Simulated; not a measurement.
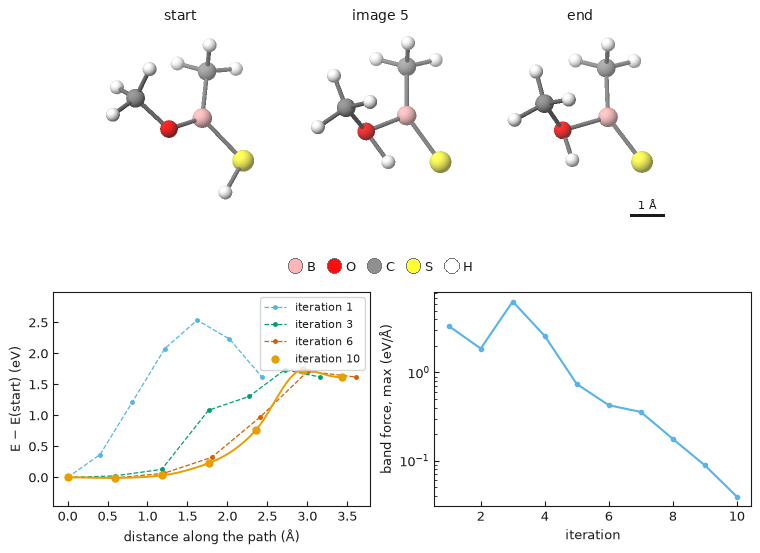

A search for the minimum-energy path of C2H7BOS by the nudged elastic band. Images are numbered from 0 (start) to 6 (end). The plot follows the band through its iterations. Style: ball-and-stick. Shown at a tilt.

All numbers below come from RKS PBE0-D4/def2-SVP.

Input file:
```yaml
crystal:
  periodic: [false, false, false]
  atoms:
    - {symbol: B, position_ang: [-0.251234, 0.210053, 0.752447]}
    - {symbol: O, position_ang: [0.301360, 1.053145, -0.155281]}
    - {symbol: C, position_ang: [0.706486, 0.601956, -1.430949]}
    - {symbol: S, position_ang: [-0.729291, 0.912086, 2.357275]}
    - {symbol: H, position_ang: [-0.338874, 2.170705, 2.095706]}
    - {symbol: C, position_ang: [-0.494840, -1.317535, 0.489078]}
    - {symbol: H, position_ang: [1.110244, 1.458476, -1.970537]}
    - {symbol: H, position_ang: [-0.136942, 0.194318, -1.995525]}
    - {symbol: H, position_ang: [1.482671, -0.164747, -1.353764]}
    - {symbol: H, position_ang: [-1.150704, -1.461656, -0.376522]}
    - {symbol: H, position_ang: [-0.945088, -1.832054, 1.338501]}
    - {symbol: H, position_ang: [0.446211, -1.824645, 0.249570]}
basis:
  gaussian: {orbitals: def2-SVP}
hamiltonian: {xc: pbe0, dispersion: d4}
neb:
  images: 5
  climbing: true
  max_iterations: 40
  initial_path: idpp
  final_atoms:
    - {symbol: B, position_ang: [-0.406983, 0.026553, 1.074872]}
    - {symbol: O, position_ang: [-0.149365, 1.060438, -0.131467]}
    - {symbol: C, position_ang: [0.780408, 0.785651, -1.195778]}
    - {symbol: S, position_ang: [-0.256519, 0.856736, 2.540446]}
    - {symbol: H, position_ang: [0.105167, 1.826456, 0.430559]}
    - {symbol: C, position_ang: [-0.708071, -1.398987, 0.516983]}
    - {symbol: H, position_ang: [0.797659, 1.642547, -1.866533]}
    - {symbol: H, position_ang: [0.407428, -0.089630, -1.720443]}
    - {symbol: H, position_ang: [1.772882, 0.590257, -0.787085]}
    - {symbol: H, position_ang: [-1.479986, -1.385759, -0.260204]}
    - {symbol: H, position_ang: [-1.045257, -2.051735, 1.321571]}
    - {symbol: H, position_ang: [0.182636, -1.862429, 0.077080]}
```

Run as
```bash
dft run in.yaml --threads 8 --pin off --events-out ev --progress --plain --max-ram 19148MiB
```

Q: How did the profile develop, and is the result final?

A: The run is converged, with reservations. The band converged in 10 iterations. The largest component of the band force went from 3.4 to 0.039 eV/Å. The climbing image converged on the top of the path. The largest force component is 0.51 eV/Å at the start and 0.38 eV/Å at the end; unless such forces sit on atoms held in place, that end is no minimum, and the barrier measured from it can be far off. The first iteration put the highest image at 2.54 eV. The energy climbs by 1.74 eV to image 5 and then falls by 0.12 eV, so the end point sits at +1.62 eV. Image 1 lies below both ends, at −0.01 eV, so an end isn't at the bottom of its valley.

Cost: 55 s on 8 threads of Arm Neoverse V2, with other jobs on the host.
